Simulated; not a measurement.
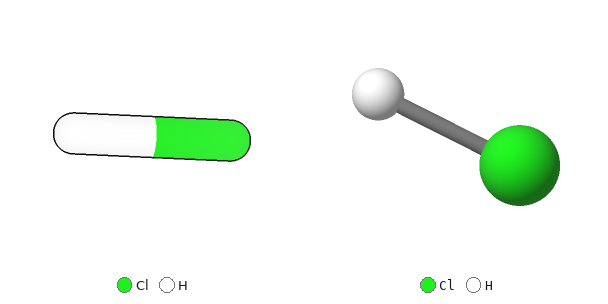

Source: calculation with the program.

Two views of one molecule.

Description:

Formula HCl. The point group is C∞v.

Run time: a run of the PBE0-D4/def2-TZVP relaxation behind this (2 atoms in its input) took 0.6 s of wall time on 8 threads of Arm Neoverse V1. The host was shared, so the time is rough. The program was a development build.
